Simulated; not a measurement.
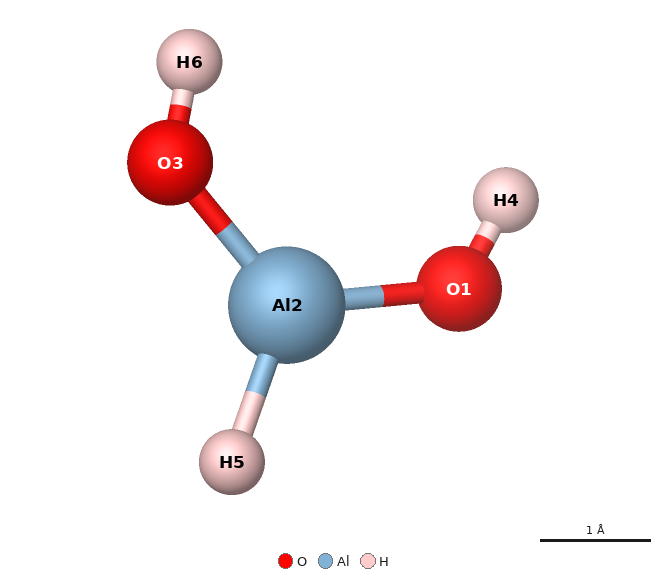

Numbered structure. Computed geometry: PBE0-D4/def2-TZVP optimisation.

Estimate the angles O1–Al2–O3, O1–Al2–H5, Al2–O1–H4.

```tsv
angle	degrees
O1–Al2–O3	124.1
O1–Al2–H5	117.9
Al2–O1–H4	126.6
```

The PBE0-D4/def2-TZVP relaxation behind this (6 atoms in its input) needed 2.6 s (wall time) on 4 threads of Intel Xeon 6975P-C. The host was shared with other jobs. The program was a development build.
